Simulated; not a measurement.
```sh
dft run in.yaml --threads 2 --pin off --events-out ev --progress --plain --max-ram 4352MiB
```

```yaml
crystal:
  periodic: [false, false, false]
  atoms:
    - {symbol: Cl, position_ang: [-2.157855, 0.109591, -0.059071]}
    - {symbol: C, position_ang: [-0.495482, 0.236430, -0.099731]}
    - {symbol: C, position_ang: [0.621027, 1.026140, -0.414389]}
    - {symbol: C, position_ang: [0.695477, -0.284575, 0.120700]}
    - {symbol: H, position_ang: [1.336833, -1.087586, 0.452491]}
basis:
  gaussian: {orbitals: def2-TZVPP}
hamiltonian: {xc: r2scan, dispersion: d4}
```

Describe the molecule in this file.

It has 5 atoms: 3 carbon, 1 hydrogen and 1 chlorine (C₃HCl). This geometry has Cs symmetry. All atoms lie on one plane.

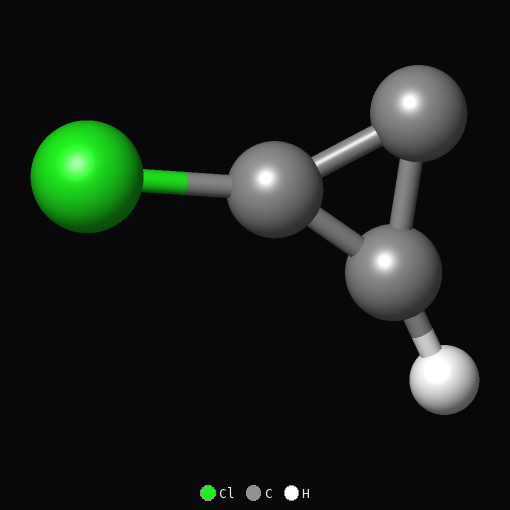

Cost: the r2SCAN-D4/def2-TZVPP run behind this (5 atoms in its input) took 3.1 s (wall time) on 2 threads of Arm Neoverse V1. The host was shared, so the time is rough. The program was a development build.
